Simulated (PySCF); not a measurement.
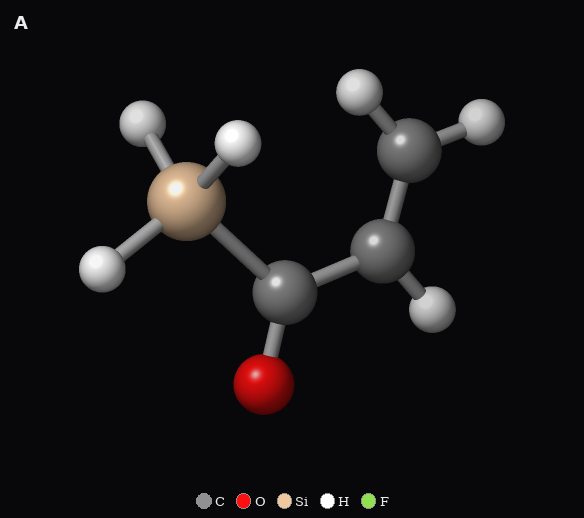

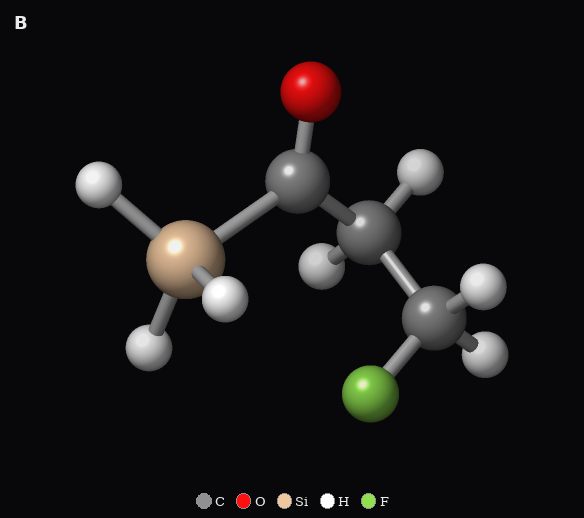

Two related species, optimised with PBE0-D3(BJ)/def2-SVP; properties computed with PySCF 2.14.0. Both: charge 0, singlet.

Identify both.

A is C3H6OSi (C=CC(=O)[SiH3]), B is C3H7FOSi (O=C([SiH3])CCF).

Compare them. With PBE0/6-31G: dipole moment (D), HOMO–LUMO gap (eV), HOMO energy (Kohn–Sham orbital) (eV), shielding of Si (ppm), Hirshfeld charge of Si (e), IAO charge of Si (e). With PBE0-D3(BJ)/def2-SVP: mean Si–C length (Å), mean Si–H length (Å).

```csv
quantity,A,B
dipole moment (D),3.07,2.57
HOMO–LUMO gap (eV),5.02,5.69
HOMO energy (Kohn–Sham orbital) (eV),−6.88,−6.84
shielding of Si (ppm),501.2,498.3
Hirshfeld charge of Si (e),0.26,0.25
IAO charge of Si (e),0.36,0.38
mean Si–C length (Å),1.949,1.946
mean Si–H length (Å),1.493,1.492
```

Each is one conformer, and no frequency run is at hand to confirm it as a minimum.

Time and hardware: 4 timed runs behind this (inputs of 11 to 13 atoms) needed 4 to 56 s of wall time each, on one thread of Arm Neoverse V1 or Arm Neoverse V2. The hosts were shared, so the times are rough.
